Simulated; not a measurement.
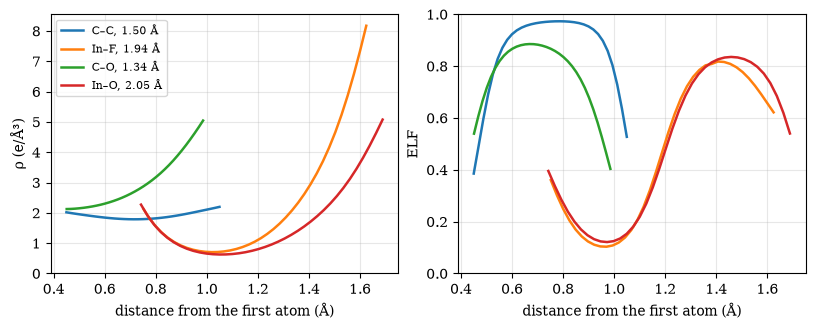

*C2H4F3InO. Electron density and ELF along straight lines between neighbouring atoms. The curves leave out the atomic cores.*

Geometry: PBE0-D4/def2-SVP; core potentials replace the inner electrons of In.

These are results of isolated molecule in a Gaussian basis; Kohn-Sham density functional theory, functional PBE0, not measurements.

```xyz
11

C    -0.4807   -4.1425    0.7044
C     0.1410   -2.8047    0.9693
F     0.3206   -2.1586   -0.3862
F    -2.6728   -0.5093   -0.6639
F     0.0304    1.1965    0.3951
In   -1.0023   -0.4433    0.3219
O    -0.6091   -1.9415    1.6590
H    -0.6109   -4.6597    1.6659
H     0.1562   -4.7568    0.0536
H    -1.4703   -4.0119    0.2439
H     1.1875   -2.8673    1.3227
```

Question: What can be read from the curves?

Answer: C–C (1.50 Å): ρ is about 1.8 e/Å³ halfway; the ELF peaks at about 1 between the atoms, as expected for localised, covalent bonding.
In–F (1.94 Å): the density is about 0.74 e/Å³ at the midpoint; the ELF peaks at about 0.80 in the valence shell of F, 0.5 Å from its nucleus, and drops to about 0.10 between the two atoms.
C–O (1.34 Å): ρ at the midpoint is about 2.5 e/Å³; the ELF peaks at about 0.90 between the atoms: a polar covalent bond.
In–O (2.05 Å): the density is about 0.64 e/Å³ at the midpoint; the ELF peaks at about 0.85 in the valence shell of O, 0.6 Å from its nucleus, and drops to about 0.10 between the two atoms.

Time and hardware: the run behind this (11 atoms in its input) needed 12 s on 2 threads of Arm Neoverse V1. Command: `dft run input.yaml --threads 2 --pin off --max-ram 6090MiB --events-out events.jsonl --progress --plain --runs-dir runs`. The host was shared, and the program was a development build.
